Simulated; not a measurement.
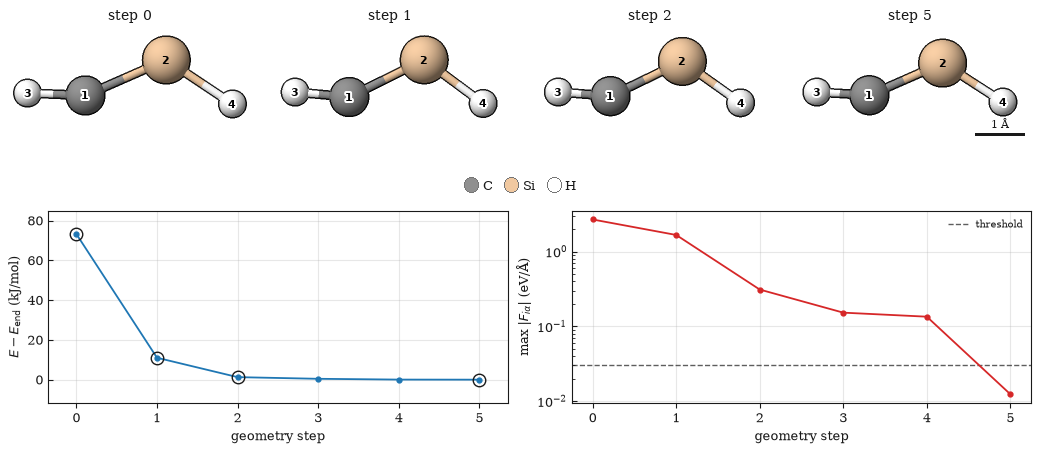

Frames of a relaxation of CH2Si, marked on the history of the run. A ball-and-stick model, seen face on.

Method: RKS PBE-D4/def2-SVP.

The input:
```yaml
crystal:
  periodic: [false, false, false]
  atoms:
    - {symbol: C, position_ang: [-0.890555, 0.108400, -0.005832]}
    - {symbol: Si, position_ang: [0.849623, -0.338725, -0.368499]}
    - {symbol: H, position_ang: [-2.077553, 0.117289, -0.229125]}
    - {symbol: H, position_ang: [2.118486, 0.113036, 0.603456]}
basis:
  gaussian: {orbitals: def2-SVP}
hamiltonian: {xc: pbe, dispersion: d4}
relax: {f_tol: 0.03, max_steps: 250}
```

Command:
```bash
dft run in.yaml --threads 2 --pin off --events-out ev --progress --plain --max-ram 4352MiB
```

### Describe the path.

The atom that moves furthest after the best rigid fit is H4 (0.20 Å). By element the largest moves are H 0.20 Å, Si 0.10 Å, C 0.08 Å. Among the contacts that change: C1–Si2 1.833 → 1.659 Å, Si2–H4 1.661 → 1.501 Å, C1–H3 1.208 → 1.098 Å. The energy falls by 73.2 kJ/mol in 5 geometry steps. The largest force component goes from 2.7 to 0.012 eV/Å. Cost: 2.2 s on 2 threads of Arm Neoverse V2, on a shared host. From step 0 to 1: H4 moves most (0.19 Å), energy −62.2 kJ/mol. From step 1 to 2: H3 moves most (0.07 Å), energy −9.75 kJ/mol. From step 2 to 5: H4 moves most (0.05 Å), energy −1.27 kJ/mol.
